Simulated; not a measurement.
# Pb(100) / 2 layers MgS / Pb(100) under bias, part 2 of 2

Wanted: I(V), the biased transmission and the potential profile of Pb(100) / 2 layers MgS / Pb(100).

unnamed code; plane-wave DFT, PBE+D3(BJ), PAW files; relaxation of a short slab with its lowest layers held; PAW set soft_1 (the session's first sound run).

So far. Step 2 (Relaxing the junction's middle): The largest force component on a free atom ends at 0.027 eV/Å, under the tolerance of 0.03, after 10 steps.

## 3. The bias sweep

This step: plane-wave DFT, PBE, PAW files; density and current solved under bias between two reservoirs (Landauer), middle relaxed in a short slab, bulk layers laid on; PAW set soft_1.

System of this step: Pb(100) / 2 layers MgS / Pb(100). The cell holds 25 atoms: 21 Pb, 2 S and 2 Mg. Its edges and angles: a = 3.501 Å, b = 3.501 Å, c = 70.831 Å, α = 90.0°, β = 90.0°, γ = 90.0°. It derives from MgS and Pb. Regions: left lead, 11 atoms (11 Pb); barrier, 4 atoms (2 S and 2 Mg); right lead, 10 atoms (10 Pb). Vacuum lies along c.

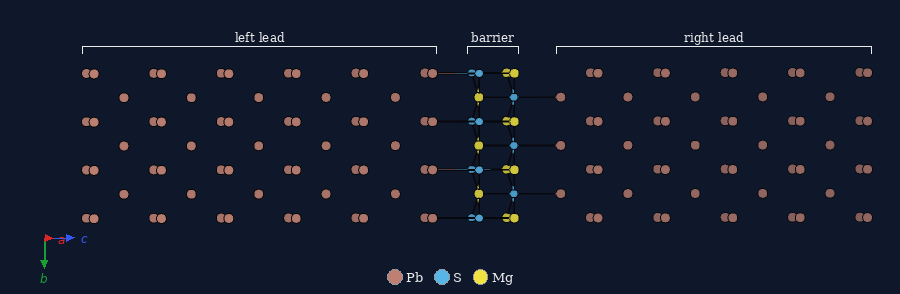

The cell of this step (lead pink, sulfur blue, magnesium yellow). 1×3×1 cells are drawn. Some periodic images of atoms are drawn too.

File input.yaml:

```yaml
crystal:
  lattice:
    - [3.5007442523, 0.0, 0.0]
    - [0.0, 3.5007442523, 0.0]
    - [0.0, 0.0, 70.830639758]
  atoms:
    - { symbol: Pb, position: [0.0, 0.0, 0.0988272875] }
    - { symbol: Pb, position: [0.5, 0.5, 0.13377544] }
    - { symbol: Pb, position: [0.0, 0.0, 0.1687235925] }
    - { symbol: Pb, position: [0.5, 0.5, 0.203671745] }
    - { symbol: Pb, position: [0.0, 0.0, 0.2386198975] }
    - { symbol: Pb, position: [0.5, 0.5, 0.27356805] }
    - { symbol: Pb, position: [0.0, 0.0, 0.3085162025] }
    - { symbol: Pb, position: [0.5, 0.5, 0.343464355] }
    - { symbol: Pb, position: [0.0, 0.0, 0.3784125075] }
    - { symbol: Pb, position: [0.5, 0.5, 0.4153549082] }
    - { symbol: Pb, position: [0.0, 0.0, 0.4499610876] }
    - { symbol: S, position: [0.0, 0.0, 0.4984311082] }
    - { symbol: Mg, position: [0.5, 0.5, 0.5019515904] }
    - { symbol: S, position: [0.5, 0.5, 0.5383576854] }
    - { symbol: Mg, position: [0.0, 0.0, 0.5348502093] }
    - { symbol: Pb, position: [0.5, 0.5, 0.5869587777] }
    - { symbol: Pb, position: [0.0, 0.0, 0.6215874925] }
    - { symbol: Pb, position: [0.5, 0.5, 0.656535645] }
    - { symbol: Pb, position: [0.0, 0.0, 0.6914837975] }
    - { symbol: Pb, position: [0.5, 0.5, 0.72643195] }
    - { symbol: Pb, position: [0.0, 0.0, 0.7613801025] }
    - { symbol: Pb, position: [0.5, 0.5, 0.796328255] }
    - { symbol: Pb, position: [0.0, 0.0, 0.8312764075] }
    - { symbol: Pb, position: [0.5, 0.5, 0.86622456] }
    - { symbol: Pb, position: [0.0, 0.0, 0.9011727125] }
kpoints:
  mp_grid: { grid: [6, 6, 1] }
hamiltonian:
  xc: pbe
  pseudopotentials: { kind: paw, paw: { folder: soft_1 } }
scf:
  occupations: { method: fermi_dirac, width: 0.1 }
  max_iter: 80
output:
  current_voltage:
    leads: [[3, 5], [20, 22]]
    bias: [0.25, 0.5, 1.0]
    kmesh: [16, 16]
    de: 0.036
    electrode_ends: [10, 15]
  write_potential: true
  write_density: true
  volumetric_format: npy
  elf: true
```

On the command line:

```sh
$ dft run input.yaml --threads 4 --pin off --max-ram 15360MiB --backend cpu --events-out ev --progress --plain --runs-dir out
```

Numbers of over 12 decimals in the logs are rounded to 6 here.

What it wrote:

```text
[...]
Crystal: 25 atoms, lattice volume = 868.044 Å³
Basis set: ecut = 420 eV, 16913 PW (Γ)
Bands: 196, of which v1, the nominal top of the filled ones, is band 163 counted from 1 (162 counted from 0)
Symmetry: 8 space group operations
[...]
k-points: 10 of 36
[...]
SCF iter  10: F=-255740.794344 eV  HF=-255740.794344 eV  |F-HF|=2.91e-9  |Δ(HF+E_count)|=  8.44e-10  Δρ=1.32e-6  dr2=2.08e-8  ethr=3.07e-11  ⟨swp⟩=11.2  Hψ=7971  notcnv=0
SCF 1 converged in 10 iterations: F = -255740.794344 eV  dr2 = 2.08e-8
[...]
bias +0 V, iteration  1: dr2 2.07e-2 eV, mean Fermi level 8.2863 eV
bias +0 V, iteration  2: dr2 1.13e-3 eV, mean Fermi level 8.2882 eV
bias +0 V, iteration  3: dr2 1.83e-4 eV, mean Fermi level 8.2879 eV
bias +0 V, iteration  4: dr2 1.49e-5 eV, mean Fermi level 8.2884 eV
bias +0 V, iteration  5: dr2 6.91e-6 eV, mean Fermi level 8.2884 eV
bias +0 V, iteration  6: dr2 7.65e-7 eV, mean Fermi level 8.2885 eV
bias +0 V, iteration  7: dr2 1.01e-7 eV, mean Fermi level 8.2885 eV
bias +0 V, iteration  8: dr2 4.77e-9 eV, mean Fermi level 8.2885 eV
bias +0.25 V, iteration  1: dr2 5.91e1 eV, mean Fermi level 8.2762 eV
bias +0.25 V, iteration  2: dr2 8.32e0 eV, mean Fermi level 8.2812 eV
bias +0.25 V, iteration  3: dr2 7.33e-2 eV, mean Fermi level 8.2842 eV
bias +0.25 V, iteration  4: dr2 4.22e-4 eV, mean Fermi level 8.2844 eV
bias +0.25 V, iteration  5: dr2 2.66e-5 eV, mean Fermi level 8.2843 eV
bias +0.25 V, iteration  6: dr2 1.32e-5 eV, mean Fermi level 8.2842 eV
bias +0.25 V, iteration  7: dr2 1.08e-6 eV, mean Fermi level 8.2842 eV
bias +0.25 V, iteration  8: dr2 1.23e-7 eV, mean Fermi level 8.2842 eV
bias +0.25 V, iteration  9: dr2 1.85e-8 eV, mean Fermi level 8.2842 eV
bias +0.5 V, iteration  1: dr2 1.99e-4 eV, mean Fermi level 8.2805 eV
bias +0.5 V, iteration  2: dr2 8.83e-5 eV, mean Fermi level 8.2788 eV
bias +0.5 V, iteration  3: dr2 5.27e-6 eV, mean Fermi level 8.2790 eV
bias +0.5 V, iteration  4: dr2 3.90e-7 eV, mean Fermi level 8.2787 eV
bias +0.5 V, iteration  5: dr2 5.02e-8 eV, mean Fermi level 8.2788 eV
bias +1 V, iteration  1: dr2 1.50e-3 eV, mean Fermi level 8.2703 eV
bias +1 V, iteration  2: dr2 1.74e-3 eV, mean Fermi level 8.2664 eV
bias +1 V, iteration  3: dr2 2.76e-5 eV, mean Fermi level 8.2672 eV
bias +1 V, iteration  4: dr2 2.42e-6 eV, mean Fermi level 8.2668 eV
bias +1 V, iteration  5: dr2 3.09e-6 eV, mean Fermi level 8.2668 eV
bias +1 V, iteration  6: dr2 5.91e-7 eV, mean Fermi level 8.2667 eV
bias +1 V, iteration  7: dr2 2.03e-7 eV, mean Fermi level 8.2667 eV
bias +1 V, iteration  8: dr2 2.11e-8 eV, mean Fermi level 8.2667 eV
transmission: 226 of 2205 steps passed
transmission: 441 of 2205 steps passed
[...]
transmission: 2205 of 2205 steps passed
[...]
SCF converged after 10 iterations
Free energy (F): -255740.794344 eV
[...]
Internal energy: -255740.266565 eV  (E = F + TS)
E sigma→0 (E₀):  -255740.530454 eV
Entropy (-TS):   -0.527780 eV (-21.111 meV/atom)
Fermi energy:    8.285111 eV
[...]
--- Band table (eV; the first three rows and the last of 10) ---
  k-point 0: bands = [... 159 lower, 10.5147, 10.5147, 10.5175, 10.5175, 10.5570, 10.8266, 10.8266, 10.8742, ... 29 higher]
  k-point 1: bands = [... 159 lower, 9.1478, 9.2638, 9.5706, 9.6523, 9.9501, 10.0779, 10.3737, 10.6054, ... 29 higher]
  k-point 2: bands = [... 159 lower, 7.5115, 7.5777, 7.9306, 8.0443, 8.3577, 8.4756, 8.9760, 8.9925, ... 29 higher]
  k-point 9: bands = [... 159 lower, 6.3189, 6.5944, 6.5944, 6.9089, 6.9089, 7.2632, 7.2632, 7.5779, ... 29 higher]
--- Current–voltage curve ---
  leads      : [3, 5] from 7.00 to 26.80 and [20, 22] from 44.03 to 63.83 Å, reservoirs outside 19.60 and 51.23
  electrodes : end at 31.87 and 41.57 Å
  density    : 250 bands, filled at a thermal energy of 1.000e-1 eV; current at 300 K
  bias (V)   current (A)   every other point   every other energy   edges, levels   drop (V)   electrons moved   misfit (meV)   iterations
        +0      0.0000e0            0.0000e0             0.0000e0        0.0000e0     +0.000            0.00e0           41.9   8
     +0.25     4.0674e-7           4.3005e-7            4.0698e-7      1.0434e-10     +0.247           4.09e-3           44.1   9
      +0.5     7.8179e-7           8.2226e-7            7.8191e-7      1.2840e-10     +0.494           8.33e-3           46.4   5
        +1     1.5353e-6           1.4829e-6            1.5348e-6       1.0360e-9     +0.987           1.69e-2           50.1   8
  At 0 V the conductance is 1.6517e-6 S, 1.3478e13 S/m².
```

It took 27 min on 4 threads of Arm Neoverse V1, shared host; peak memory 5.2 GiB; 1.6 h of CPU time.

In the SCF lines HF is the Harris–Foulkes energy and dr2 the Hartree energy of the density residual, in eV; the loop may stop once dr2 is under the threshold and the program's other checks hold. Hψ counts applications of the Hamiltonian.

Numbers from this step:

| Property | Result |
| --- | --- |
| free energy | -255740.7943 eV |
| energy at zero smearing | -255740.5305 eV |
| Fermi energy | 8.285 eV |
| conductance at 0 V | 1.35e13 S/m² |
| conductance at 0 V per cell | 0.02132 G₀ |
| current at 0.25 V | 4.07e-7 A |
| voltage drop at 0.25 V | 0.2469 V |
| current at 0.5 V | 7.82e-7 A |
| voltage drop at 0.5 V | 0.4936 V |
| current at 1 V | 1.54e-6 A |
| voltage drop at 1 V | 0.9870 V |
| cell area | 12.26 Å² |
| I/V at the lowest positive bias, per cell | 0.02100 G₀ |

Cell area 12.255 Å². Current through one cell, I against bias:

| bias (V) | current through one cell, I (μA) |
| --- | --- |
| 0.000 | 0 |
| 0.250 | 0.407 |
| 0.500 | 0.782 |
| 1.000 | 1.54 |

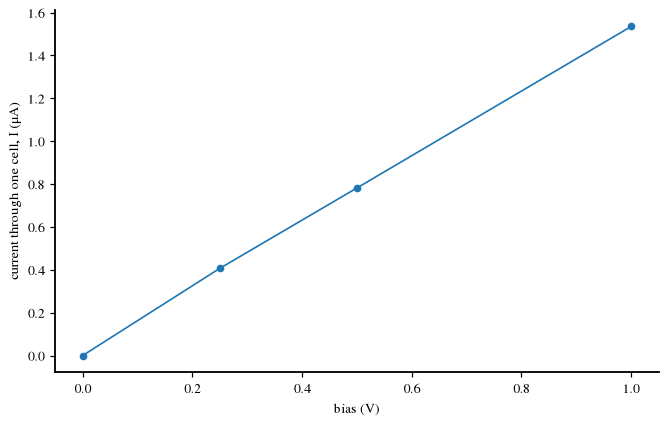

Current through one cell, I against bias.

Curves for up to five of the biases; the window between the two Fermi levels is ±V/2. The transmission per spin, zone mean by energy, zero at the mean Fermi level; read off at these points:

| energy (eV) | 0 V | 0.25 V | 0.5 V | 1 V |
| --- | --- | --- | --- | --- |
| -0.6 | - | - | - | 0.0199 |
| -0.4 | - | - | 0.0189 | 0.0196 |
| -0.2 | 0.0201 | 0.0196 | 0.0185 | 0.0192 |
| 0.0 | 0.0213 | 0.0210 | 0.0196 | 0.0171 |
| 0.2 | 0.0236 | 0.0230 | 0.0214 | 0.0194 |
| 0.4 | - | - | 0.0254 | 0.0231 |
| 0.6 | - | - | - | 0.0311 |

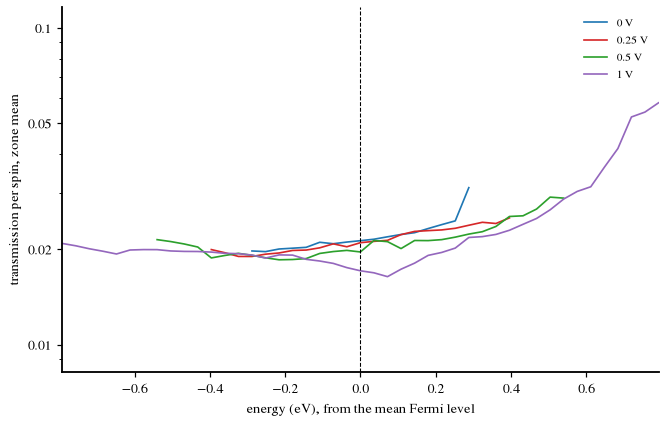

Transmission per spin, zone mean against energy.

Open channels of the leads at 0 V, zone mean against energy, zero at the Fermi level:

| energy (eV) | channels left | channels right |
| --- | --- | --- |
| -0.288 | 1.50 | 1.50 |
| -0.252 | 1.48 | 1.53 |
| -0.216 | 1.53 | 1.53 |
| -0.180 | 1.53 | 1.53 |
| -0.144 | 1.46 | 1.53 |
| -0.108 | 1.53 | 1.53 |
| -0.072 | 1.53 | 1.53 |
| -0.036 | 1.53 | 1.53 |
| 0.000 | 1.56 | 1.56 |
| 0.036 | 1.56 | 1.53 |
| 0.072 | 1.53 | 1.53 |
| 0.108 | 1.53 | 1.53 |
| 0.144 | 1.53 | 1.62 |
| 0.180 | 1.65 | 1.65 |
| 0.216 | 1.64 | 1.64 |
| 0.252 | 1.64 | 1.57 |
| 0.288 | 1.61 | 1.61 |

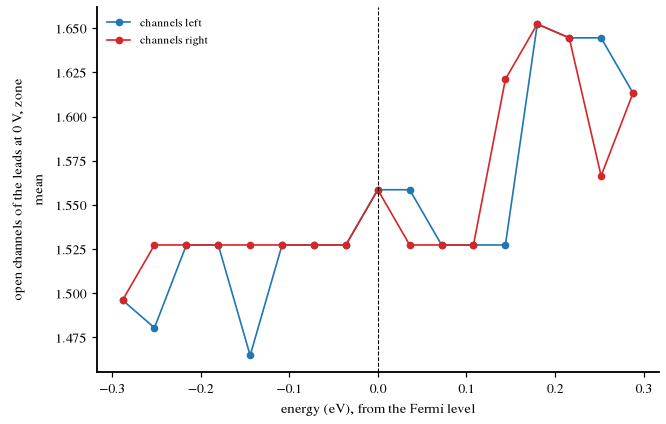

Open channels of the leads at 0 V, zone mean, plotted against energy.

The Hartree potential energy less that at 0 V, planar mean by z:

| z (Å) | 0.25 V (eV) | 0.5 V (eV) | 1 V (eV) |
| --- | --- | --- | --- |
| 0 | -0.00853 | -0.0106 | -0.0108 |
| 5 | 0.109 | 0.218 | 0.437 |
| 10 | 0.120 | 0.239 | 0.476 |
| 15 | 0.121 | 0.240 | 0.478 |
| 20 | 0.120 | 0.239 | 0.475 |
| 25 | 0.120 | 0.240 | 0.477 |
| 30 | 0.120 | 0.238 | 0.474 |
| 35 | 0.0291 | 0.0598 | 0.123 |
| 40 | -0.103 | -0.205 | -0.407 |
| 45 | -0.127 | -0.255 | -0.513 |
| 50 | -0.128 | -0.257 | -0.516 |
| 55 | -0.126 | -0.254 | -0.509 |
| 60 | -0.129 | -0.260 | -0.524 |
| 65 | -0.128 | -0.256 | -0.511 |
| 70 | -0.0287 | -0.0502 | -0.0889 |

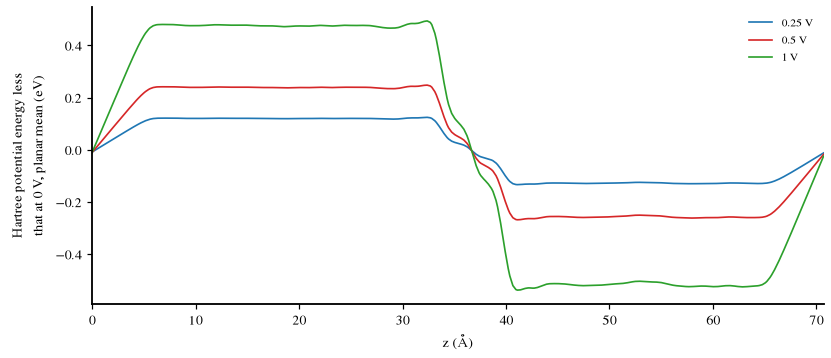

Hartree potential energy less that at 0 V, planar mean against z.

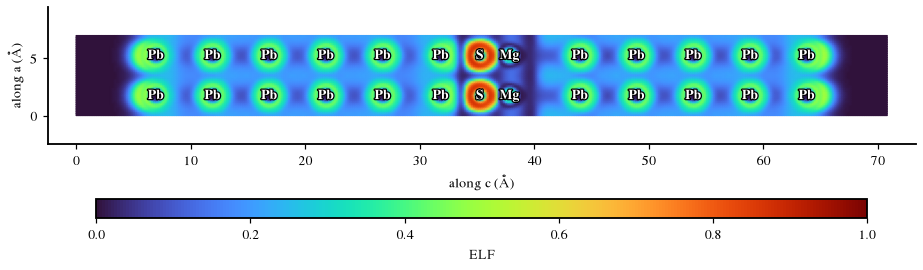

ELF in the ca plane at fractional y = 0.000, with atoms of Pb and S and Mg within 0.2 Å of it. It is the smooth field of the valence electrons, not physical close to the nuclei. The map starts off the cell's origin, so that atoms lie inside it.

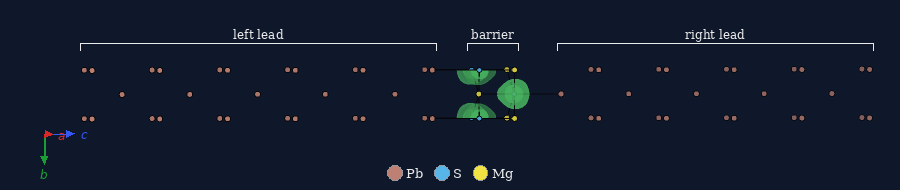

Surface of ELF = 0.8.

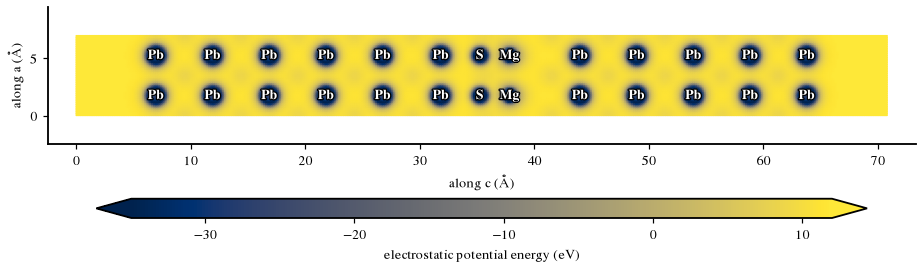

Electrostatic potential energy in the ca plane at fractional y = 0.000, with atoms of Pb and S and Mg within 0.2 Å of it. With pseudopotentials it is smooth inside the atoms' cores, unlike the true potential. The map starts off the cell's origin, so that atoms lie inside it.

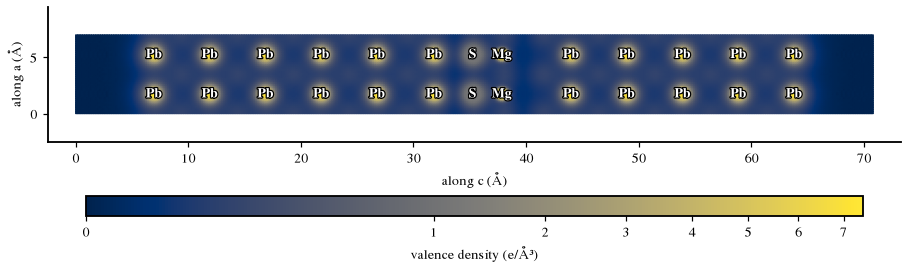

Valence density in the ca plane at fractional y = 0.000, with atoms of Pb and S and Mg within 0.2 Å of it. It is the smooth field of the valence electrons, not physical close to the nuclei. The map starts off the cell's origin, so that atoms lie inside it. The colour scale is stretched toward low values.

The biased cycles converged, and the potential of a lead differs from one period to the next by at most 50 meV, more than the few hundredths of an eV wanted.

By hand: at 1 V the transmission averages 0.0196 per spin between −V/2 and V/2, so I ≈ G0 T V = 7.748×10⁻⁵ S × 0.0196 × 1 V = 1.5e-6 A, against 1.5e-6 A from the program's sum.

## 4. Slope of the curve

This step: plane-wave DFT, PBE, PAW files; density and current solved under bias between two reservoirs (Landauer), differences of the sweep; PAW set soft_1.

dI/dV by differences against bias:

| bias (V) | dI/dV by differences (G0 a cell) |
| --- | --- |
| 0.125 | 0.0210 |
| 0.375 | 0.0194 |
| 0.750 | 0.0195 |

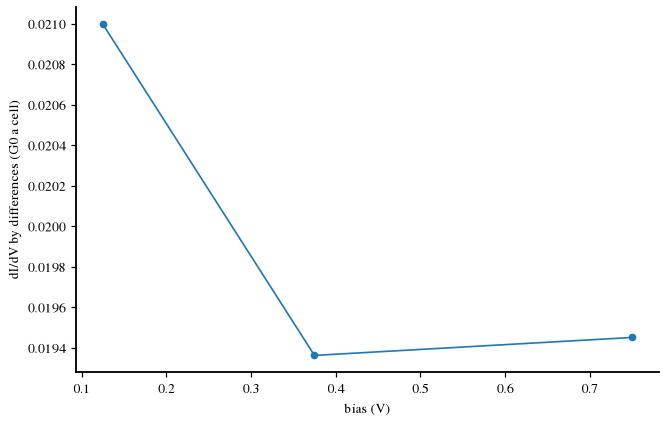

dI/dV by differences against bias.

## 5. What came out

| Property | Result |
| --- | --- |
| conductance at 0 V | 1.3e13 S/m² |
| current density at 0.25 V | 3.32e12 A/m² |
| current density at 0.5 V | 6.38e12 A/m² |
| current density at 1 V | 1.25e13 A/m² |
| voltage drop at 1 V | 0.987 V |

In words: The junction passes 1.3e13 A/m² at 1 V and has a conductance of 1.3e13 S/m² at 0 V. With 0.021 G0 per surface cell the junction is in the tunnelling regime. 98.7 % of the bias falls between the cuts in the two leads at 1 V, the rest at the reservoirs. I/V changes by a factor of 0.94 from 0.25 to 1 V: the curve is close to ohmic. The leads' potential fails to repeat by up to 50 meV, more than the few hundredths of an eV wanted. On every other k-point the current differs by up to 5.7 % (at 0.25 V), a sign, though no proof, that the mesh serves. A semilocal functional makes the barrier's gap too small, which is expected to leave the current too high. Spin-orbit coupling is left out, which matters for Pb. The MgS is strained by -4.8 % in plane.

[Logs are printed without paths, hosts, clocks, repeated set-up lines and the standing remarks that a program may print on its own settings, such as how far it seeks lower states.]

[Hosts, paths, dates, database ids (printed as entryN), source tags and the programs' standing remarks are cut or masked in the printed files.]
